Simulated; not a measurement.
**BSiNH7OF: molecular dynamics (part 1 of 3)**

The run: molecular dynamics of BSiNH7OF. Method and program: RKS revPBE/def2-SVP.

It belongs to a series of runs on one base structure; here: dynamics from the highest image of the converged band.

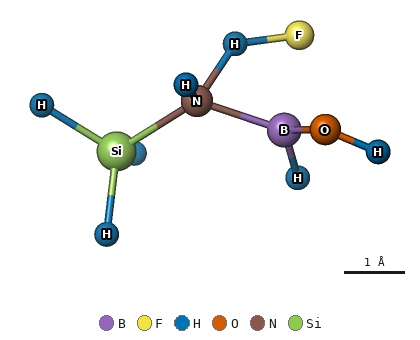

Figure 1. The input geometry (ball-and-stick view, seen at a tilt).

### Summary

```csv
quantity,value
outcome,finished
mean temperature over the second half,420 K
trajectory,"200 steps, 100 fs"
ensemble,nve
temperature in the input,300.0 K
time step,0.5 fs
potential energy (last step),−14912.4352 eV
mean-field energy (last step),−14912.4352 eV
largest force (length of the vector) (last step),2.407 eV/Å
hardware,"4 threads of Arm Neoverse V2, 24 GiB of memory available, shared host"
wall time,3.1 min (CPU time 12 min)
peak memory,0.14 GiB
```

### Notes

So short a trajectory is not equilibrated.

### The input
```yaml
crystal:
  periodic: [false, false, false]
  atoms:
    - { symbol: B, position_ang: [-0.163044, 0.352839, 0.137882] }
    - { symbol: F, position_ang: [-0.421058, -0.555137, 1.700656] }
    - { symbol: H, position_ang: [0.93886, -0.037952, -0.211231] }
    - { symbol: O, position_ang: [-1.294138, 0.218751, -0.653515] }
    - { symbol: H, position_ang: [-1.213894, -0.534391, -1.262101] }
    - { symbol: "N", position_ang: [-0.21442, 1.619831, 1.042884] }
    - { symbol: H, position_ang: [-1.10405, 2.121688, 0.906915] }
    - { symbol: Si, position_ang: [1.222205, 2.678094, 1.243583] }
    - { symbol: H, position_ang: [2.348957, 1.825151, 1.7416] }
    - { symbol: H, position_ang: [1.606805, 3.335704, -0.053244] }
    - { symbol: H, position_ang: [0.880687, 3.739182, 2.251947] }
    - { symbol: H, position_ang: [-0.38651, 0.58924, 1.845225] }
basis:
  gaussian: { orbitals: def2-SVP }
hamiltonian:
  xc: revpbe
md:
  timestep: 0.5
  n_steps: 200
  ensemble: nve
  temperature: 300.0
  initial_velocities: maxwell_boltzmann
  seed: 4371
```

Launch command:
```bash
dft run input.yaml --threads 4 --pin off --max-ram 5120MiB --backend cpu --events-out ev --progress --plain --runs-dir out
```

### The program's output
```
Engine: dft, aarch64-unknown-linux-gnu
Functional definition: revPBE
  parameter kappa = 1.245
  parameter beta = 0.06672455060314922
  exchange = pbe_x(kappa = kappa, mu = beta*pi^2/3)
  correlation = pbe_c(beta = beta)
1219 factors; their error is unknown
mean field evaluation 1: about -14903.3177 eV, gradient 7.0e1 eV
mean field evaluation 2: about -14878.7840 eV, gradient 1.3e2 eV
mean field evaluation 4: about -14912.2630 eV, gradient 1.1e1 eV
mean field evaluation 8: about -14912.4526 eV, gradient 2.6e-1 eV
mean field evaluation 16: about -14912.3844 eV, gradient 1.2e-4 eV
mean field -14912.38435985 eV, -548.0200172473 hartree, gradient 2.0e-5 eV, S^2 0.000000; 0 other end points of the search recorded, 0 dependent functions left out
the calculation of the forces begins
reference -14912.38440474 eV, -548.0200188970 hartree; 25, 25 occupied and 84, 84 virtual orbitals, 1219 factors
md step     0: t =     0.00 fs  T =   300.0 K  F+E_penalty+E_count = -14912.38435985 eV  E_kin = 0.387780 eV  conserved = -14911.99657985 eV  (28 SCF iters)
these checks for a lower state are left out or cut short: starts, cluster_reference, orbital_swaps, neighbouring_geometries, increment
1219 factors; their error is unknown
mean field -14912.37302801 eV, -548.0196008098 hartree, gradient 1.2e-5 eV, S^2 0.000000; 0 other end points of the search recorded, 0 dependent functions left out
the calculation of the forces begins
reference -14912.37307287 eV, -548.0196024586 hartree; 25, 25 occupied and 84, 84 virtual orbitals, 1219 factors
md step     1: t =     0.50 fs  T =   291.4 K  F+E_penalty+E_count = -14912.37302801 eV  E_kin = 0.376664 eV  conserved = -14911.99636370 eV  (32 SCF iters)
[... from here on the SCF iterations and repeated set-up lines of each step are left out, up to the last step ...]
md step     2: t =     1.00 fs  T =   268.8 K  F+E_penalty+E_count = -14912.34309463 eV  E_kin = 0.347491 eV  conserved = -14911.99560353 eV  (32 SCF iters)
md step     3: t =     1.50 fs  T =   241.3 K  F+E_penalty+E_count = -14912.30650561 eV  E_kin = 0.311848 eV  conserved = -14911.99465766 eV  (32 SCF iters)
md step     4: t =     2.00 fs  T =   219.4 K  F+E_penalty+E_count = -14912.27774788 eV  E_kin = 0.283644 eV  conserved = -14911.99410343 eV  (32 SCF iters)
md step     5: t =     2.50 fs  T =   209.7 K  F+E_penalty+E_count = -14912.26528221 eV  E_kin = 0.271017 eV  conserved = -14911.99426485 eV  (32 SCF iters)
md step     6: t =     3.00 fs  T =   210.3 K  F+E_penalty+E_count = -14912.26679573 eV  E_kin = 0.271883 eV  conserved = -14911.99491254 eV  (32 SCF iters)
md step     7: t =     3.50 fs  T =   214.2 K  F+E_penalty+E_count = -14912.27244464 eV  E_kin = 0.276919 eV  conserved = -14911.99552576 eV  (32 SCF iters)
md step     8: t =     4.00 fs  T =   214.1 K  F+E_penalty+E_count = -14912.27250563 eV  E_kin = 0.276746 eV  conserved = -14911.99575915 eV  (32 SCF iters)
md step     9: t =     4.50 fs  T =   206.7 K  F+E_penalty+E_count = -14912.26279158 eV  E_kin = 0.267192 eV  conserved = -14911.99559925 eV  (32 SCF iters)
md step    10: t =     5.00 fs  T =   193.4 K  F+E_penalty+E_count = -14912.24523832 eV  E_kin = 0.250020 eV  conserved = -14911.99521800 eV  (31 SCF iters)
md step    11: t =     5.50 fs  T =   178.5 K  F+E_penalty+E_count = -14912.22549018 eV  E_kin = 0.230690 eV  conserved = -14911.99480035 eV  (32 SCF iters)
md step    12: t =     6.00 fs  T =   166.8 K  F+E_penalty+E_count = -14912.21001957 eV  E_kin = 0.215541 eV  conserved = -14911.99447851 eV  (32 SCF iters)
md step    13: t =     6.50 fs  T =   162.1 K  F+E_penalty+E_count = -14912.20391785 eV  E_kin = 0.209577 eV  conserved = -14911.99434088 eV  (31 SCF iters)
md step    14: t =     7.00 fs  T =   166.3 K  F+E_penalty+E_count = -14912.20938084 eV  E_kin = 0.214935 eV  conserved = -14911.99444582 eV  (32 SCF iters)
md step    15: t =     7.50 fs  T =   177.9 K  F+E_penalty+E_count = -14912.22476402 eV  E_kin = 0.229958 eV  conserved = -14911.99480617 eV  (32 SCF iters)
md step    16: t =     8.00 fs  T =   192.7 K  F+E_penalty+E_count = -14912.24446022 eV  E_kin = 0.249108 eV  conserved = -14911.99535187 eV  (32 SCF iters)
md step    17: t =     8.50 fs  T =   204.4 K  F+E_penalty+E_count = -14912.26013828 eV  E_kin = 0.264238 eV  conserved = -14911.99589995 eV  (29 SCF iters)
md step    18: t =     9.00 fs  T =   207.0 K  F+E_penalty+E_count = -14912.26369048 eV  E_kin = 0.267509 eV  conserved = -14911.99618128 eV  (30 SCF iters)
md step    19: t =     9.50 fs  T =   197.6 K  F+E_penalty+E_count = -14912.25138141 eV  E_kin = 0.255426 eV  conserved = -14911.99595548 eV  (30 SCF iters)
md step    20: t =    10.00 fs  T =   179.6 K  F+E_penalty+E_count = -14912.22731215 eV  E_kin = 0.232096 eV  conserved = -14911.99521650 eV  (32 SCF iters)
md step    21: t =    10.50 fs  T =   161.6 K  F+E_penalty+E_count = -14912.20316679 eV  E_kin = 0.208831 eV  conserved = -14911.99433598 eV  (32 SCF iters)
md step    22: t =    11.00 fs  T =   153.6 K  F+E_penalty+E_count = -14912.19243186 eV  E_kin = 0.198548 eV  conserved = -14911.99388372 eV  (31 SCF iters)
md step    23: t =    11.50 fs  T =   160.8 K  F+E_penalty+E_count = -14912.20199126 eV  E_kin = 0.207843 eV  conserved = -14911.99414851 eV  (32 SCF iters)
md step    24: t =    12.00 fs  T =   180.3 K  F+E_penalty+E_count = -14912.22792972 eV  E_kin = 0.233054 eV  conserved = -14911.99487559 eV  (32 SCF iters)
md step    25: t =    12.50 fs  T =   203.9 K  F+E_penalty+E_count = -14912.25917113 eV  E_kin = 0.263616 eV  conserved = -14911.99555487 eV  (31 SCF iters)
md step    26: t =    13.00 fs  T =   223.7 K  F+E_penalty+E_count = -14912.28499062 eV  E_kin = 0.289124 eV  conserved = -14911.99586630 eV  (31 SCF iters)
md step    27: t =    13.50 fs  T =   235.4 K  F+E_penalty+E_count = -14912.30004605 eV  E_kin = 0.304240 eV  conserved = -14911.99580582 eV  (30 SCF iters)
md step    28: t =    14.00 fs  T =   239.3 K  F+E_penalty+E_count = -14912.30478766 eV  E_kin = 0.309255 eV  conserved = -14911.99553303 eV  (31 SCF iters)
md step    29: t =    14.50 fs  T =   238.3 K  F+E_penalty+E_count = -14912.30319748 eV  E_kin = 0.307990 eV  conserved = -14911.99520795 eV  (29 SCF iters)
md step    30: t =    15.00 fs  T =   236.2 K  F+E_penalty+E_count = -14912.30028372 eV  E_kin = 0.305350 eV  conserved = -14911.99493371 eV  (30 SCF iters)
md step    31: t =    15.50 fs  T =   236.4 K  F+E_penalty+E_count = -14912.30033797 eV  E_kin = 0.305565 eV  conserved = -14911.99477328 eV  (29 SCF iters)
md step    32: t =    16.00 fs  T =   240.6 K  F+E_penalty+E_count = -14912.30583391 eV  E_kin = 0.311060 eV  conserved = -14911.99477435 eV  (30 SCF iters)
md step    33: t =    16.50 fs  T =   248.8 K  F+E_penalty+E_count = -14912.31662876 eV  E_kin = 0.321656 eV  conserved = -14911.99497308 eV  (30 SCF iters)
md step    34: t =    17.00 fs  T =   258.5 K  F+E_penalty+E_count = -14912.32950071 eV  E_kin = 0.334152 eV  conserved = -14911.99534880 eV  (30 SCF iters)
md step    35: t =    17.50 fs  T =   265.3 K  F+E_penalty+E_count = -14912.33865542 eV  E_kin = 0.342889 eV  conserved = -14911.99576671 eV  (30 SCF iters)
md step    36: t =    18.00 fs  T =   264.6 K  F+E_penalty+E_count = -14912.33798416 eV  E_kin = 0.342016 eV  conserved = -14911.99596858 eV  (29 SCF iters)
md step    37: t =    18.50 fs  T =   254.8 K  F+E_penalty+E_count = -14912.32501370 eV  E_kin = 0.329312 eV  conserved = -14911.99570209 eV  (30 SCF iters)
md step    38: t =    19.00 fs  T =   239.4 K  F+E_penalty+E_count = -14912.30445787 eV  E_kin = 0.309476 eV  conserved = -14911.99498172 eV  (31 SCF iters)
md step    39: t =    19.50 fs  T =   226.9 K  F+E_penalty+E_count = -14912.28759660 eV  E_kin = 0.293354 eV  conserved = -14911.99424287 eV  (31 SCF iters)
md step    40: t =    20.00 fs  T =   225.6 K  F+E_penalty+E_count = -14912.28562786 eV  E_kin = 0.291572 eV  conserved = -14911.99405617 eV  (30 SCF iters)
md step    41: t =    20.50 fs  T =   237.4 K  F+E_penalty+E_count = -14912.30136355 eV  E_kin = 0.306799 eV  conserved = -14911.99456412 eV  (31 SCF iters)
md step    42: t =    21.00 fs  T =   256.7 K  F+E_penalty+E_count = -14912.32716310 eV  E_kin = 0.331827 eV  conserved = -14911.99533635 eV  (31 SCF iters)
md step    43: t =    21.50 fs  T =   274.9 K  F+E_penalty+E_count = -14912.35111023 eV  E_kin = 0.355275 eV  conserved = -14911.99583530 eV  (31 SCF iters)
md step    44: t =    22.00 fs  T =   285.6 K  F+E_penalty+E_count = -14912.36501013 eV  E_kin = 0.369146 eV  conserved = -14911.99586373 eV  (31 SCF iters)
md step    45: t =    22.50 fs  T =   287.9 K  F+E_penalty+E_count = -14912.36771607 eV  E_kin = 0.372153 eV  conserved = -14911.99556273 eV  (30 SCF iters)
md step    46: t =    23.00 fs  T =   284.8 K  F+E_penalty+E_count = -14912.36337082 eV  E_kin = 0.368196 eV  conserved = -14911.99517449 eV  (31 SCF iters)
md step    47: t =    23.50 fs  T =   280.8 K  F+E_penalty+E_count = -14912.35781242 eV  E_kin = 0.362937 eV  conserved = -14911.99487525 eV  (30 SCF iters)
md step    48: t =    24.00 fs  T =   279.3 K  F+E_penalty+E_count = -14912.35575932 eV  E_kin = 0.361024 eV  conserved = -14911.99473552 eV  (31 SCF iters)
md step    49: t =    24.50 fs  T =   282.2 K  F+E_penalty+E_count = -14912.35951876 eV  E_kin = 0.364759 eV  conserved = -14911.99476013 eV  (30 SCF iters)
md step    50: t =    25.00 fs  T =   289.2 K  F+E_penalty+E_count = -14912.36880677 eV  E_kin = 0.373884 eV  conserved = -14911.99492243 eV  (30 SCF iters)
md step    51: t =    25.50 fs  T =   298.6 K  F+E_penalty+E_count = -14912.38113933 eV  E_kin = 0.385958 eV  conserved = -14911.99518107 eV  (30 SCF iters)
md step    52: t =    26.00 fs  T =   307.2 K  F+E_penalty+E_count = -14912.39257147 eV  E_kin = 0.397111 eV  conserved = -14911.99546046 eV  (30 SCF iters)
md step    53: t =    26.50 fs  T =   312.1 K  F+E_penalty+E_count = -14912.39903591 eV  E_kin = 0.403417 eV  conserved = -14911.99561882 eV  (30 SCF iters)
md step    54: t =    27.00 fs  T =   311.9 K  F+E_penalty+E_count = -14912.39861259 eV  E_kin = 0.403135 eV  conserved = -14911.99547725 eV  (30 SCF iters)
md step    55: t =    27.50 fs  T =   308.8 K  F+E_penalty+E_count = -14912.39411567 eV  E_kin = 0.399141 eV  conserved = -14911.99497456 eV  (29 SCF iters)
md step    56: t =    28.00 fs  T =   308.9 K  F+E_penalty+E_count = -14912.39364082 eV  E_kin = 0.399277 eV  conserved = -14911.99436398 eV  (29 SCF iters)
md step    57: t =    28.50 fs  T =   319.0 K  F+E_penalty+E_count = -14912.40648215 eV  E_kin = 0.412339 eV  conserved = -14911.99414339 eV  (30 SCF iters)
md step    58: t =    29.00 fs  T =   341.3 K  F+E_penalty+E_count = -14912.43580910 eV  E_kin = 0.441209 eV  conserved = -14911.99459998 eV  (30 SCF iters)
md step    59: t =    29.50 fs  T =   370.7 K  F+E_penalty+E_count = -14912.47461544 eV  E_kin = 0.479153 eV  conserved = -14911.99546206 eV  (31 SCF iters)
md step    60: t =    30.00 fs  T =   397.3 K  F+E_penalty+E_count = -14912.50967982 eV  E_kin = 0.513527 eV  conserved = -14911.99615331 eV  (31 SCF iters)
md step    61: t =    30.50 fs  T =   412.9 K  F+E_penalty+E_count = -14912.53002331 eV  E_kin = 0.533709 eV  conserved = -14911.99631431 eV  (31 SCF iters)
md step    62: t =    31.00 fs  T =   415.1 K  F+E_penalty+E_count = -14912.53251689 eV  E_kin = 0.536535 eV  conserved = -14911.99598171 eV  (31 SCF iters)
md step    63: t =    31.50 fs  T =   407.2 K  F+E_penalty+E_count = -14912.52170030 eV  E_kin = 0.526287 eV  conserved = -14911.99541317 eV  (31 SCF iters)
md step    64: t =    32.00 fs  T =   395.5 K  F+E_penalty+E_count = -14912.50606266 eV  E_kin = 0.511196 eV  conserved = -14911.99486650 eV  (31 SCF iters)
md step    65: t =    32.50 fs  T =   386.5 K  F+E_penalty+E_count = -14912.49403522 eV  E_kin = 0.499531 eV  conserved = -14911.99450376 eV  (31 SCF iters)
md step    66: t =    33.00 fs  T =   384.5 K  F+E_penalty+E_count = -14912.49133054 eV  E_kin = 0.496942 eV  conserved = -14911.99438883 eV  (31 SCF iters)
md step    67: t =    33.50 fs  T =   390.9 K  F+E_penalty+E_count = -14912.49979706 eV  E_kin = 0.505278 eV  conserved = -14911.99451876 eV  (31 SCF iters)
md step    68: t =    34.00 fs  T =   404.3 K  F+E_penalty+E_count = -14912.51740140 eV  E_kin = 0.522556 eV  conserved = -14911.99484579 eV  (31 SCF iters)
md step    69: t =    34.50 fs  T =   420.7 K  F+E_penalty+E_count = -14912.53901950 eV  E_kin = 0.543740 eV  conserved = -14911.99527917 eV  (31 SCF iters)
md step    70: t =    35.00 fs  T =   435.0 K  F+E_penalty+E_count = -14912.55797447 eV  E_kin = 0.562299 eV  conserved = -14911.99567544 eV  (31 SCF iters)
md step    71: t =    35.50 fs  T =   442.9 K  F+E_penalty+E_count = -14912.56839828 eV  E_kin = 0.572555 eV  conserved = -14911.99584308 eV  (30 SCF iters)
md step    72: t =    36.00 fs  T =   443.0 K  F+E_penalty+E_count = -14912.56820477 eV  E_kin = 0.572589 eV  conserved = -14911.99561602 eV  (30 SCF iters)
md step    73: t =    36.50 fs  T =   438.2 K  F+E_penalty+E_count = -14912.56144138 eV  E_kin = 0.566426 eV  conserved = -14911.99501572 eV  (31 SCF iters)
md step    74: t =    37.00 fs  T =   435.7 K  F+E_penalty+E_count = -14912.55761258 eV  E_kin = 0.563228 eV  conserved = -14911.99438450 eV  (31 SCF iters)
md step    75: t =    37.50 fs  T =   442.6 K  F+E_penalty+E_count = -14912.56632708 eV  E_kin = 0.572100 eV  conserved = -14911.99422693 eV  (29 SCF iters)
md step    76: t =    38.00 fs  T =   460.4 K  F+E_penalty+E_count = -14912.58988309 eV  E_kin = 0.595129 eV  conserved = -14911.99475440 eV  (31 SCF iters)
md step    77: t =    38.50 fs  T =   483.3 K  F+E_penalty+E_count = -14912.62028389 eV  E_kin = 0.624654 eV  conserved = -14911.99562969 eV  (31 SCF iters)
md step    78: t =    39.00 fs  T =   501.2 K  F+E_penalty+E_count = -14912.64412295 eV  E_kin = 0.647839 eV  conserved = -14911.99628392 eV  (31 SCF iters)
md step    79: t =    39.50 fs  T =   506.4 K  F+E_penalty+E_count = -14912.65102279 eV  E_kin = 0.654635 eV  conserved = -14911.99638767 eV  (31 SCF iters)
md step    80: t =    40.00 fs  T =   497.3 K  F+E_penalty+E_count = -14912.63884421 eV  E_kin = 0.642859 eV  conserved = -14911.99598493 eV  (31 SCF iters)
md step    81: t =    40.50 fs  T =   478.1 K  F+E_penalty+E_count = -14912.61336779 eV  E_kin = 0.618043 eV  conserved = -14911.99532457 eV  (31 SCF iters)
md step    82: t =    41.00 fs  T =   456.4 K  F+E_penalty+E_count = -14912.58465080 eV  E_kin = 0.589983 eV  conserved = -14911.99466762 eV  (31 SCF iters)
md step    83: t =    41.50 fs  T =   440.0 K  F+E_penalty+E_count = -14912.56293802 eV  E_kin = 0.568737 eV  conserved = -14911.99420110 eV  (31 SCF iters)
md step    84: t =    42.00 fs  T =   434.4 K  F+E_penalty+E_count = -14912.55559036 eV  E_kin = 0.561559 eV  conserved = -14911.99403106 eV  (31 SCF iters)
md step    85: t =    42.50 fs  T =   441.8 K  F+E_penalty+E_count = -14912.56530017 eV  E_kin = 0.571106 eV  conserved = -14911.99419406 eV  (31 SCF iters)
md step    86: t =    43.00 fs  T =   460.2 K  F+E_penalty+E_count = -14912.58949346 eV  E_kin = 0.594836 eV  conserved = -14911.99465731 eV  (31 SCF iters)
md step    87: t =    43.50 fs  T =   484.0 K  F+E_penalty+E_count = -14912.62092512 eV  E_kin = 0.625620 eV  conserved = -14911.99530475 eV  (31 SCF iters)
md step    88: t =    44.00 fs  T =   505.7 K  F+E_penalty+E_count = -14912.64964483 eV  E_kin = 0.653721 eV  conserved = -14911.99592406 eV  (31 SCF iters)
md step    89: t =    44.50 fs  T =   518.5 K  F+E_penalty+E_count = -14912.66643067 eV  E_kin = 0.670198 eV  conserved = -14911.99623302 eV  (31 SCF iters)
md step    90: t =    45.00 fs  T =   519.2 K  F+E_penalty+E_count = -14912.66711497 eV  E_kin = 0.671110 eV  conserved = -14911.99600479 eV  (31 SCF iters)
md step    91: t =    45.50 fs  T =   511.0 K  F+E_penalty+E_count = -14912.65579240 eV  E_kin = 0.660507 eV  conserved = -14911.99528524 eV  (31 SCF iters)
md step    92: t =    46.00 fs  T =   502.3 K  F+E_penalty+E_count = -14912.64373722 eV  E_kin = 0.649220 eV  conserved = -14911.99451749 eV  (31 SCF iters)
md step    93: t =    46.50 fs  T =   501.5 K  F+E_penalty+E_count = -14912.64256419 eV  E_kin = 0.648277 eV  conserved = -14911.99428763 eV  (31 SCF iters)
md step    94: t =    47.00 fs  T =   511.3 K  F+E_penalty+E_count = -14912.65565087 eV  E_kin = 0.660869 eV  conserved = -14911.99478181 eV  (29 SCF iters)
md step    95: t =    47.50 fs  T =   526.0 K  F+E_penalty+E_count = -14912.67546391 eV  E_kin = 0.679872 eV  conserved = -14911.99559205 eV  (31 SCF iters)
md step    96: t =    48.00 fs  T =   536.4 K  F+E_penalty+E_count = -14912.68947166 eV  E_kin = 0.693339 eV  conserved = -14911.99613247 eV  (31 SCF iters)
md step    97: t =    48.50 fs  T =   535.9 K  F+E_penalty+E_count = -14912.68887563 eV  E_kin = 0.692753 eV  conserved = -14911.99612278 eV  (31 SCF iters)
md step    98: t =    49.00 fs  T =   524.1 K  F+E_penalty+E_count = -14912.67313968 eV  E_kin = 0.677476 eV  conserved = -14911.99566350 eV  (31 SCF iters)
md step    99: t =    49.50 fs  T =   505.8 K  F+E_penalty+E_count = -14912.64883353 eV  E_kin = 0.653806 eV  conserved = -14911.99502712 eV  (31 SCF iters)
md step   100: t =    50.00 fs  T =   488.3 K  F+E_penalty+E_count = -14912.62559925 eV  E_kin = 0.631133 eV  conserved = -14911.99446609 eV  (31 SCF iters)
md step   101: t =    50.50 fs  T =   478.1 K  F+E_penalty+E_count = -14912.61215629 eV  E_kin = 0.618014 eV  conserved = -14911.99414183 eV  (31 SCF iters)
md step   102: t =    51.00 fs  T =   479.3 K  F+E_penalty+E_count = -14912.61361169 eV  E_kin = 0.619483 eV  conserved = -14911.99412901 eV  (31 SCF iters)
md step   103: t =    51.50 fs  T =   491.8 K  F+E_penalty+E_count = -14912.63016474 eV  E_kin = 0.635730 eV  conserved = -14911.99443447 eV  (31 SCF iters)
```
